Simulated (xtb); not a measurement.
## Energy and gradient calculation, with input and output: Ge3H6Cl

The run: energy and gradient calculation of Ge3H6Cl, multiplicity 2, SMILES [Cl][GeH2][GeH2][GeH2]. Method and program: GFN2-xTB (xtb 6.7.1).

The geometry was optimised with GFN2-xTB.

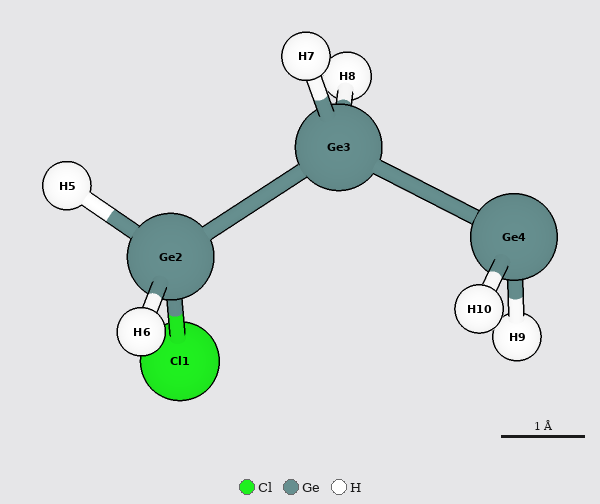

Fig. 1: The input geometry (ball-and-stick view, seen at a tilt; atoms are numbered from 1 in the order of the input). Sticks mark near contacts. Bond lengths as drawn: Cl–Ge 2.10 Å, Ge–Ge 2.44 to 2.45 Å and Ge–H 1.53 to 1.57 Å.

### Input (mol.coord)
```
$coord
     -5.362381337544      1.257008023579     -0.723235982417  cl
     -1.639809844644      2.609976339766     -0.841835193998  ge
      1.447700286815     -0.800412397346     -1.168493251901  ge
      2.035159447177     -3.786009598904      2.316785331530  ge
     -1.544756620575      4.453744325041     -3.076360747323  h
     -1.347129062462      4.294440412735      1.491466343861  h
      3.905024550233      0.511700040026     -1.949498161948  h
      0.848260262822     -2.114055512880     -3.675951949406  h
     -0.753471600411     -4.477139134463      3.015568257894  h
      2.411422815851     -1.949271394813      4.611612045492  h
$end
```

Run as:
```bash
xtb --acc 300 --gfn 2 --uhf 1 --grad -- mol.coord > run.log
```

### Output
```
* xtb version 6.7.1
   ID    Z sym.   atoms
    1   17 cl     1
    2   32 ge     2-4
    3    1 h      5-10

           -------------------------------------------------
          |                Calculation Setup                |
           -------------------------------------------------

          program call               : xtb --acc 300 --gfn 2 --uhf 1 --grad -- mol.coord
          coordinate file            : mol.coord
          omp threads                :                     1

           -------------------------------------------------
          |                 G F N 2 - x T B                 |
           -------------------------------------------------

      * Hamiltonian:
        H0-scaling (s, p, d)           1.850000    2.230000    2.230000
        zeta-weighting                 0.500000
      * Dispersion:
        s8                             2.700000
        a1                             0.520000
        a2                             5.000000
        s9                             5.000000
      * Repulsion:
        kExp                           1.500000    1.000000
        rExp                           1.000000
      * Coulomb:
        alpha                          2.000000
        third order                    shell-resolved
        anisotropic                    true
        a3                             3.000000
        a5                             4.000000
        cn-shift                       1.200000
        cn-exp                         4.000000
        max-rad                        5.000000

          ...................................................
          :                      SETUP                      :
          :.................................................:
          :  # basis functions                  46          :
          :  # atomic orbitals                  42          :
          :  # shells                           18          :
          :  # electrons                        25          :
          :  max. iterations                   250          :
          :  Hamiltonian                  GFN2-xTB          :
          :  restarted?                      false          :
          :  GBSA solvation                  false          :
          :  PC potential                    false          :
          :  electronic temp.          300.0000000     K    :
          :  accuracy                  300.0000000          :
          :  -> integral cutoff          0.2000000E+02      :
          :  -> integral neglect         0.3000000E-05      :
          :  -> SCF convergence          0.3000000E-03 Eh   :
          :  -> wf. convergence          0.3000000E-01 e    :
          :  Broyden damping             0.4000000          :
          :  net charge                          0          :
          :  unpaired electrons                  1          :
          ...................................................

 iter      E             dE          RMSdq      gap      omega  full diag
   1    -13.4298462 -0.134298E+02  0.842E+00    4.55       0.0  T
   2    -13.4027416  0.271047E-01  0.659E+00    4.16       1.0  T
   3    -13.3449178  0.578237E-01  0.568E+00    4.51       1.0  T
   4    -13.4473171 -0.102399E+00  0.121E+00    4.31       1.0  T
   5    -13.4496139 -0.229680E-02  0.410E-01    4.34       1.0  T
   6    -13.4497808 -0.166948E-03  0.219E-01    4.33       1.0  T
   7    -13.4498053 -0.245024E-04  0.709E-02    4.33       1.0  T

   *** convergence criteria satisfied after 7 iterations ***

         #    Occupation            Energy/Eh            Energy/eV
      -------------------------------------------------------------
         1        2.0000           -1.0566369             -28.7526
       ...           ...                  ...                  ...
         7        2.0000           -0.4503049             -12.2534
         8        2.0000           -0.4470857             -12.1658
         9        2.0000           -0.4320396             -11.7564
        10        2.0000           -0.4293084             -11.6821
        11        2.0000           -0.4173507             -11.3567
        12        2.0000           -0.4072759             -11.0825
        13        1.0000           -0.3570421              -9.7156 (HOMO)
        14                         -0.1978728              -5.3844 (LUMO)
        15                         -0.1905127              -5.1841
        16                         -0.1722045              -4.6859
        17                         -0.1524885              -4.1494
        18                         -0.1089418              -2.9645
       ...                                ...                  ...
        42                          1.6971155              46.1809
      -------------------------------------------------------------
                  HL-Gap            0.1591693 Eh            4.3312 eV
             Fermi-level           -0.3298082 Eh           -8.9745 eV

 SCC (total)                   0 d,  0 h,  0 min,  0.016 sec
 SCC setup                      ...        0 min,  0.000 sec (  1.223%)
 Dispersion                     ...        0 min,  0.000 sec (  0.385%)
 classical contributions        ...        0 min,  0.000 sec (  0.153%)
 integral evaluation            ...        0 min,  0.003 sec ( 19.121%)
 iterations                     ...        0 min,  0.006 sec ( 39.701%)
 molecular gradient             ...        0 min,  0.006 sec ( 37.384%)
 printout                       ...        0 min,  0.000 sec (  1.937%)

         :::::::::::::::::::::::::::::::::::::::::::::::::::::
         ::                     SUMMARY                     ::
         :::::::::::::::::::::::::::::::::::::::::::::::::::::
         :: total energy             -13.415642707603 Eh    ::
         :: gradient norm              0.000330383437 Eh/a0 ::
         :: HOMO-LUMO gap              4.331216449852 eV    ::
         ::.................................................::
         :: SCC energy               -13.449785061607 Eh    ::
         :: -> isotropic ES           -0.011627739598 Eh    ::
         :: -> anisotropic ES          0.001567520926 Eh    ::
         :: -> anisotropic XC          0.002054652167 Eh    ::
         :: -> dispersion             -0.008072981029 Eh    ::
         :: repulsion energy           0.034142354004 Eh    ::
         :: add. restraining           0.000000000000 Eh    ::
         :: total charge              -0.000000000000 e     ::
         :::::::::::::::::::::::::::::::::::::::::::::::::::::

           -------------------------------------------------
          |                Property Printout                |
           -------------------------------------------------

    * Orbital Energies and Occupations

         #    Occupation            Energy/Eh            Energy/eV
      -------------------------------------------------------------
         1        2.0000           -1.0566369             -28.7526
         2        2.0000           -0.6459440             -17.5770
         3        2.0000           -0.6278521             -17.0847
         4        2.0000           -0.6036522             -16.4262
         5        2.0000           -0.4683806             -12.7453
         6        2.0000           -0.4654404             -12.6653
         7        2.0000           -0.4503049             -12.2534
         8        2.0000           -0.4470857             -12.1658
         9        2.0000           -0.4320396             -11.7564
        10        2.0000           -0.4293084             -11.6821
        11        2.0000           -0.4173507             -11.3567
        12        2.0000           -0.4072759             -11.0825
        13        1.0000           -0.3570421              -9.7156 (HOMO)
        14                         -0.1978728              -5.3844 (LUMO)
        15                         -0.1905127              -5.1841
        16                         -0.1722045              -4.6859
        17                         -0.1524885              -4.1494
        18                         -0.1089418              -2.9645
        19                         -0.0955371              -2.5997
        20                         -0.0889549              -2.4206
        21                         -0.0532337              -1.4486
        22                         -0.0304397              -0.8283
        23                         -0.0077974              -0.2122
        24                          0.0099332               0.2703
       ...                                ...                  ...
        42                          1.6971155              46.1809
      -------------------------------------------------------------
                  HL-Gap            0.1591693 Eh            4.3312 eV
             Fermi-level           -0.3298082 Eh           -8.9745 eV

     #   Z          covCN         q      C6AA      α(0)
     1  17 cl       0.817    -0.154   103.889    15.592
     2  32 ge       3.613     0.183   168.573    23.337
     3  32 ge       3.731     0.119   169.386    23.364
     4  32 ge       2.768     0.146   217.795    28.758
     5   1 h        0.929    -0.022     3.478     2.916
     6   1 h        0.930    -0.032     3.683     3.001
     7   1 h        0.930    -0.056     4.238     3.219
     8   1 h        0.930    -0.055     4.215     3.210
     9   1 h        0.917    -0.061     4.371     3.270
    10   1 h        0.916    -0.067     4.538     3.332

 Mol. C6AA /au·bohr⁶  :       3949.793342
 Mol. C8AA /au·bohr⁸  :     247698.603401
 Mol. α(0) /au        :        109.999551

Wiberg/Mayer (AO) data.
largest (>0.10) Wiberg bond orders for each atom

 ---------------------------------------------------------------------------
     #   Z sym  total        # sym  WBO       # sym  WBO       # sym  WBO
 ---------------------------------------------------------------------------
     1  17 cl   1.381 --     2 ge   1.234
     2  32 ge   3.622 --     1 cl   1.234     6 h    0.803     5 h    0.794
                             3 ge   0.577
     3  32 ge   3.279 --     7 h    0.836     8 h    0.831     4 ge   0.689
                             2 ge   0.577
     4  32 ge   2.632 --     9 h    0.860    10 h    0.859     3 ge   0.689
     5   1 h    0.965 --     2 ge   0.794
     6   1 h    0.999 --     2 ge   0.803
     7   1 h    0.997 --     3 ge   0.836
     8   1 h    0.997 --     3 ge   0.831
     9   1 h    0.991 --     4 ge   0.860
    10   1 h    0.991 --     4 ge   0.859
 ---------------------------------------------------------------------------

Topologies differ in total number of bonds
Writing topology from bond orders to xtbtopo.mol

molecular dipole:
                 x           y           z       tot (Debye)
 q only:        0.694      -0.112      -0.004
   full:        0.523       0.123      -0.216       1.473
molecular quadrupole (traceless):
                xx          xy          yy          xz          yz          zz
 q only:       -3.608      -0.852       3.770       0.134      -0.416      -0.162
  q+dip:       -2.643       1.234       2.468      -0.188       1.502       0.175
   full:       -2.916      -0.729       3.582       0.360       0.680      -0.667

           -------------------------------------------------
          | TOTAL ENERGY              -13.415642707603 Eh   |
          | GRADIENT NORM               0.000330383437 Eh/α |
          | HOMO-LUMO GAP               4.331216449852 eV   |
           -------------------------------------------------

------------------------------------------------------------------------
------------------------------------------------------------------------
 total:
 *  cpu-time:     0 d,  0 h,  0 min,  0.035 sec
 * ratio c/w:     0.989 speedup
 SCF:
 *  cpu-time:     0 d,  0 h,  0 min,  0.015 sec
 * ratio c/w:     0.986 speedup
```

### Standard error
```
normal termination of xtb
```

### Key numbers

- outcome: converged
- electrons treated: 25
- total energy: −13.415643 hartree
- dispersion energy: −0.008073 hartree
- basis functions: 46
- largest force: 0.015 eV/Å
- dipole moment: 1.47 D
- hardware: 1 thread of Intel Xeon @ 2.70GHz, 189 GiB of memory available, shared host
- peak memory: 0.071 GiB

Settings chosen away from the usual ones: method = gfn2-xtb; task = gradient; x = {"accuracy": 300}; geo = {"prev": "A"}. These settings are looser than, or depart from, a standard set-up, so the numbers are not reference values for this system. The record of the run, not the program, notes: no spin polarisation: high-spin states lie too high.
